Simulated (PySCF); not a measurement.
# C5H8O: a tour of settings

Aim: see how C5H8O (`CO[C@@H]1[C@@H]2C[C@@H]21`) answers to the choice of functional, basis, grid and SCF options, and what happens with inputs that are wrong on purpose.

Computed with PySCF 2.14.0, with density-fitted response routines of our own, on a single molecule in the gas phase. Atoms are numbered from 0 throughout.

## Step 1: Starting geometry

14 atoms, charge 0, multiplicity 1; geometry from: GFN2-xTB.

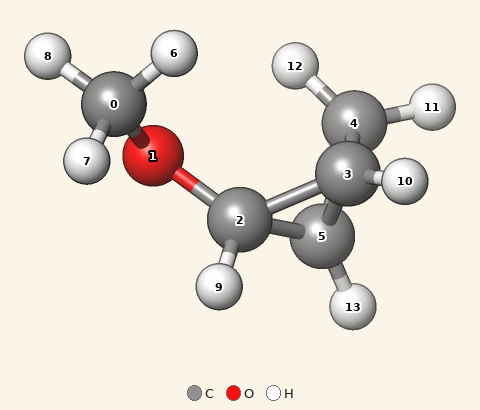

As it starts; carbon grey, oxygen red, hydrogen white, atoms numbered.

## Step 2: Shielding tensors: PBE0/cc-pVDZ

Job settings and geometry (Å):

```
{"job": {"kind": "nmr", "xc": "PBE0", "basis": "cc-pVDZ", "pop": true}, "charge": 0, "multiplicity": 1}
C     -1.700429     0.943497    -0.827333
O     -0.607106     0.110850    -1.131977
C     -0.267068    -0.736243    -0.078050
C      0.525177    -0.236740     1.095854
C      1.715199     0.215247     0.307000
C      1.149419    -1.155462     0.101784
H     -1.483585     1.580623     0.037930
H     -2.599778     0.352188    -0.614109
H     -1.872321     1.563598    -1.704637
H     -1.047419    -1.473057     0.133479
H      0.349771    -0.285767     2.149934
H      2.661048     0.291189     0.828540
H      1.576842     0.953088    -0.471625
H      1.599573    -2.123482     0.151044
```

Method: GIAO PBE0/cc-pVDZ NMR shielding, non-relativistic, gas phase.

Command:

```
> OMP_NUM_THREADS=1 python probes_run.py task.json out
```

This one command runs all jobs of the session in turn.

Standard output:

```text
coarse grid: 11480 points
cycle   1  E = -270.1050722640  dE =  1.094e+00  |g| = 5.303e-01  |ddm| = 6.758e+00
cycle   2  E = -270.0540896553  dE =  5.098e-02  |g| = 7.514e-01  |ddm| = 1.899e+00
cycle   3  E = -270.1639360962  dE = -1.098e-01  |g| = 6.997e-02  |ddm| = 1.087e+00
cycle   4  E = -270.1647263935  dE = -7.903e-04  |g| = 3.375e-02  |ddm| = 1.446e-01
cycle   5  E = -270.1649971125  dE = -2.707e-04  |g| = 5.347e-03  |ddm| = 5.710e-02
cycle   6  E = -270.1650027613  dE = -5.649e-06  |g| = 2.217e-03  |ddm| = 1.022e-02
final grid: 110224 points
cycle   7  E = -270.1719975547  dE = -2.189e-05  |g| = 1.027e-02  |ddm| = 5.886e-02
cycle   8  E = -270.1719772932  dE =  2.026e-05  |g| = 1.444e-02  |ddm| = 3.481e-02
cycle   9  E = -270.1720210042  dE = -4.371e-05  |g| = 1.329e-03  |ddm| = 1.983e-02
cycle  10  E = -270.1720214141  dE = -4.099e-07  |g| = 1.070e-04  |ddm| = 2.271e-03
cycle  11  E = -270.1720214162  dE = -2.118e-09  |g| = 4.495e-05  |ddm| = 2.260e-04
cycle  12  E = -270.1720214166  dE = -4.296e-10  |g| = 1.381e-05  |ddm| = 9.187e-05
converged SCF energy = -270.1720214166

GIAO shielding tensors (ppm)
atom      isotropic    diamagn.    paramagn.     s11        s22        s33       span
  0 C      143.895     244.416    -100.521    116.390    119.801    195.494     79.104
  1 O      322.966     390.949     -67.984    290.070    314.742    364.085     74.015
  2 C      121.276     248.867    -127.591     94.567    104.535    164.725     70.158
  3 C      185.603     252.674     -67.071    145.793    197.189    213.828     68.036
  4 C      175.895     250.312     -74.417    153.961    184.129    189.595     35.634
  5 C      184.354     254.663     -70.309    149.317    189.828    213.918     64.602
  6 H       28.722      31.054      -2.332     24.528     27.251     34.386      9.857
  7 H       28.732      29.437      -0.705     24.930     26.028     35.237     10.306
  8 H       28.342      29.111      -0.769     24.322     25.707     34.997     10.675
  9 H       27.702      31.676      -3.974     22.330     27.648     33.128     10.797
 10 H       29.924      32.274      -2.350     24.090     26.654     39.028     14.938
 11 H       30.367      28.798       1.569     25.626     25.751     39.725     14.099
 12 H       30.364      32.471      -2.107     22.862     30.398     37.833     14.972
 13 H       29.800      31.740      -1.940     23.842     26.532     39.026     15.184
```

Run time: 8.4 s. Hardware: 1 thread of Arm Neoverse V2, shared host; peak memory 0.55 GiB.

Shifts follow as δ = σ(reference) − σ, with reference shieldings (ppm) from runs at the same level and on the same kind of geometry: 1H TMS 31.75, 13C TMS 199.1, 17O H2O 345.0. The references are single molecules in the gas phase, so shifts against H2O, NH3, PH3, H3PO4 or CFCl3 are not on the usual liquid scales and can be off by tens of ppm. Atoms listed in one row are averaged.

```csv
atoms,environment,σ (ppm),δ (ppm)
C2,three-membered-ring carbon,121.3,77.8
C0,methyl carbon bonded to O,143.9,55.2
C4,three-membered-ring carbon,175.9,23.2
"C3, C5",three-membered-ring carbon,185.0,14.1
H9,hydrogen on a three-membered-ring carbon,27.70,4.05
"H6, H7, H8",hydrogen on a methyl carbon bonded to O,28.60,3.15
"H10, H13",hydrogen on a three-membered-ring carbon,29.86,1.88
H12,hydrogen on a three-membered-ring carbon,30.36,1.38
H11,hydrogen on a three-membered-ring carbon,30.37,1.38
O1,ether oxygen,323.0,22.0
```

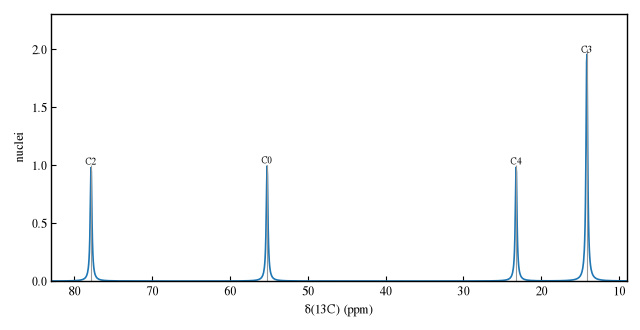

13C lines at the computed shifts, without couplings. Lines are broadened to a width of 0.25 ppm (Lorentzian).

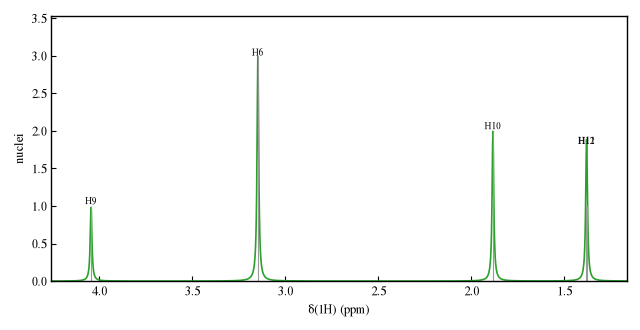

1H lines at the computed shifts, without couplings. Lines are broadened to a width of 0.01 ppm (Lorentzian).

The run also stored atomic charges by several schemes (e):

```csv
atoms,Mulliken,IAO,Hirshfeld,ESP fit
C0,0.08,-0.20,-0.04,-0.15
O1,-0.31,-0.38,-0.12,-0.20
C2,0.16,0.07,0.03,-0.11
"C3, C5",-0.10,-0.17,-0.06,-0.11
C4,0.05,-0.27,-0.08,-0.29
```

Mulliken charges:

C0 0.08; O1 -0.31; C2 0.16; C3 -0.11; C4 0.05; C5 -0.09; H6 0.03; H7 0.02; H8 0.05; H9 0.02; H10 0.01; H11 0.04; H12 0.05; H13 0.01

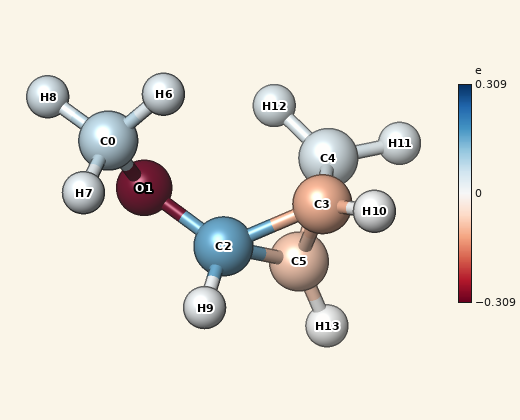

Mulliken charges, as colours on the atoms.

Mayer bond orders: C0–O1 1.04, O1–C2 1.05, C2–C3 0.98, C3–C4 1.01, C4–C5 1.02, C5–C2 1.01, C5–C3 0.89.

Ring of atoms C2, C3, C5: NICS(0) -43.9, NICS(1) -10.4, NICS(1)zz -19.2 ppm (means of both faces; NICS(1) differs between them: -12.1 and -8.8).

The two faces differ (NICS(1)zz -13.5 and -25.0 ppm).

In rings of three or four atoms NICS is ruled by the nearby σ bonds, so it says little on aromaticity.

Ring of atoms C3, C4, C5: NICS(0) -44.8, NICS(1) -9.1, NICS(1)zz -25.8 ppm (means of both faces; NICS(1) differs between them: -11.0 and -7.3).

The two faces differ (NICS(1)zz -28.4 and -23.2 ppm).

In rings of three or four atoms NICS is ruled by the nearby σ bonds, so it says little on aromaticity.

## Step 3: NMR shieldings: PBE0/pcseg-1

The job, as its differences from that of step 2:

```diff
@@ -1,2 +1,2 @@
-{"job": {"kind": "nmr", "xc": "PBE0", "basis": "cc-pVDZ", "pop": true}, "charge": 0, "multiplicity": 1}
+{"job": {"kind": "nmr", "xc": "PBE0", "basis": "pcseg-1", "pop": false, "scf": {"diis": false, "aux": "def2-universal-jfit", "max_cycle": 100}}, "charge": 0, "multiplicity": 1}
 C     -1.700429     0.943497    -0.827333
```

With the program's defaults for keys left out, this is: GIAO PBE0/pcseg-1 NMR shielding, non-relativistic, gas phase.

Standard output:

```text
final grid: 110224 points
cycle   1  E = -270.0494148546  dE =  1.061e+00  |g| = 4.875e-01  |ddm| = 3.689e+00
cycle   2  E = -270.0058009453  dE =  4.361e-02  |g| = 6.975e-01  |ddm| = 1.264e+00
cycle   3  E = -269.9054226882  dE =  1.004e-01  |g| = 1.026e+00  |ddm| = 1.542e+00
cycle   4  E = -269.5242143998  dE =  3.812e-01  |g| = 1.698e+00  |ddm| = 3.166e+00
cycle   5  E = -268.9583214515  dE =  5.659e-01  |g| = 2.420e+00  |ddm| = 3.851e+00
cycle   6  E = -262.1229523374  dE =  6.835e+00  |g| = 4.208e+00  |ddm| = 1.787e+01
cycle   7  E = -233.5086892596  dE =  2.861e+01  |g| = 1.120e+01  |ddm| = 2.117e+01
cycle   8  E = -183.7819916622  dE =  4.973e+01  |g| = 1.078e+01  |ddm| = 2.543e+01
cycle   9  E = -143.2997454445  dE =  4.048e+01  |g| = 1.489e+01  |ddm| = 2.855e+01
cycle  10  E = -122.9796928082  dE =  2.032e+01  |g| = 1.297e+01  |ddm| = 2.518e+01
[... 80 cycles left out ...]
cycle  91  E = -25.3901264159  dE =  7.289e+01  |g| = 1.681e+01  |ddm| = 2.948e+01
cycle  92  E = -98.2846174356  dE = -7.289e+01  |g| = 1.404e+01  |ddm| = 2.948e+01
cycle  93  E = -25.3901264159  dE =  7.289e+01  |g| = 1.681e+01  |ddm| = 2.948e+01
cycle  94  E = -98.2846174356  dE = -7.289e+01  |g| = 1.404e+01  |ddm| = 2.948e+01
cycle  95  E = -25.3901264159  dE =  7.289e+01  |g| = 1.681e+01  |ddm| = 2.948e+01
cycle  96  E = -98.2846174356  dE = -7.289e+01  |g| = 1.404e+01  |ddm| = 2.948e+01
cycle  97  E = -25.3901264159  dE =  7.289e+01  |g| = 1.681e+01  |ddm| = 2.948e+01
cycle  98  E = -98.2846174356  dE = -7.289e+01  |g| = 1.404e+01  |ddm| = 2.948e+01
cycle  99  E = -25.3901264159  dE =  7.289e+01  |g| = 1.681e+01  |ddm| = 2.948e+01
cycle 100  E = -98.2846174356  dE = -7.289e+01  |g| = 1.404e+01  |ddm| = 2.948e+01
SCF not converged, last energy = -98.2846174356
```

Wall time 30 s (1 thread of Arm Neoverse V2, shared host); peak memory 0.55 GiB.

Why it failed: The SCF swings between two densities 72.89 Eh apart: plain iteration without DIIS overshoots. The remedy is to turn DIIS on. Numbers printed on the way are no properties of the molecule.

(Part 1 of 2 ends here.)
